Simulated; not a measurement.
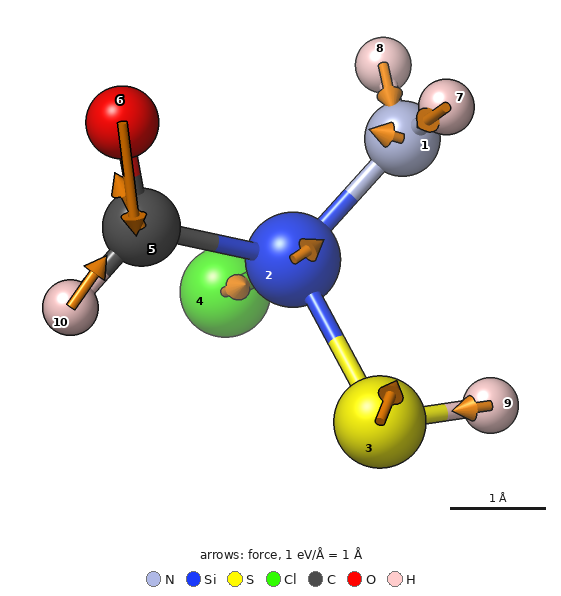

Starting geometry of CH$_{4}$ClNOSSi with the computed forces as orange arrows. Style: ball-and-stick. Shown at a tilt.

The start comes from PBE-D4/def2-SVP.

Level of theory: RKS PBE0-D4/def2-TZVP. Settings: force threshold 0.005 eV/Å; at most 150 steps.

What follows when this structure is relaxed?

Answer. It isn't relaxed: the largest force vector, on O6, is 1.30 eV/Å. The final displacements follow the starting forces only in part (cosine between the two patterns 0.32). The energy falls by 6.79 kJ/mol in 16 accepted moves (18 points after the start). The largest force component goes from 1 to 0.0029 eV/Å. The line search rejected the trial steps at points 2, 9 of the run, counted from 0. The forces were under the threshold at step 13 (counted from 0), but the run went on from there. The largest move after the best rigid fit is that of H9, 0.12 Å. By element the largest moves are H 0.12 Å, Cl 0.09 Å, S 0.09 Å, O 0.06 Å, N 0.05 Å, Si 0.03 Å. Among the contacts that change: Si2–Cl4 2.091 → 2.056 Å, N1–Si2 1.724 → 1.692 Å, Si2–S3 2.151 → 2.121 Å, C5–H10 1.139 → 1.116 Å.

Time and hardware: the PBE0-D4/def2-TZVP relaxation behind this (10 atoms in its input) took 2.8 min on 4 threads of Arm Neoverse N1. Command: `dft run in.yaml --threads 4 --pin off --events-out ev --progress --plain --max-ram 10444MiB`. The host was shared, so the time is rough. The program was a development build.
